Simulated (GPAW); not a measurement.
# Electron bands of MgI₂

A single layer of MgI₂ with a hexagonal cell, 3.6 Å from its lowest to its highest nuclei; a = 3.981 Å in the plane. These bands were calculated in GPAW with the LDA functional (a plane-wave cutoff of 450 eV). Dots are the computed points. Zero is the top of the valence band.

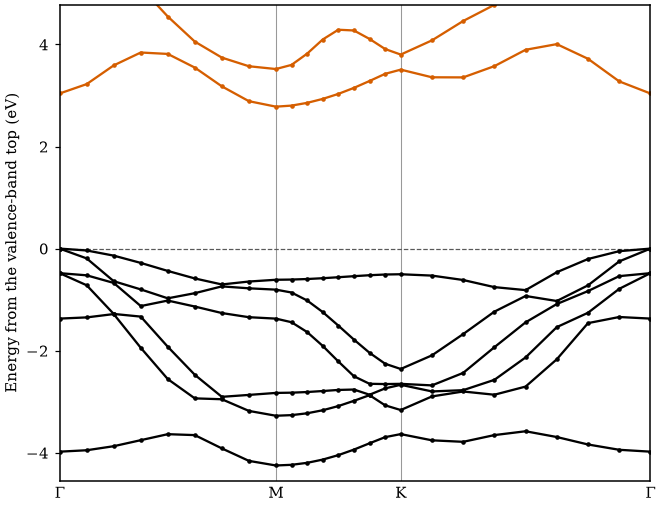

Along this path the valence-band top lies at Γ and the conduction-band bottom at M. The gap between them is 2.78 eV and indirect; the smallest vertical gap is 3.04 eV, at Γ. The top valence bands (5 of them) reach down to −3.3 eV. A gap of 0.3 eV parts them from the next set. Gaps from LDA tend to fall short of measured ones, often by a third or more. Spin–orbit coupling is left out.

| point | highest filled (eV) | lowest empty (eV) | difference (eV) |
| --- | --- | --- | --- |
| Γ | 0.00 | 3.04 | 3.04 |
| M | −0.61 | 2.78 | 3.39 |
| K | −0.50 | 3.51 | 4.01 |

Wall times in the study that this comes from, which may hold more runs than are used here (GPAW, LDA, MgI2, 3 atoms, cutoff 450 eV), all on 4 MPI ranks of Arm Neoverse V1, shared host:

| run | k-mesh | wall time |
| --- | --- | --- |
| SCF | 9×9×1 | 7.2 s |
| bands | – | 11 s |

Each time is that of one step. Some steps read the files of earlier runs, which need not all be listed here.
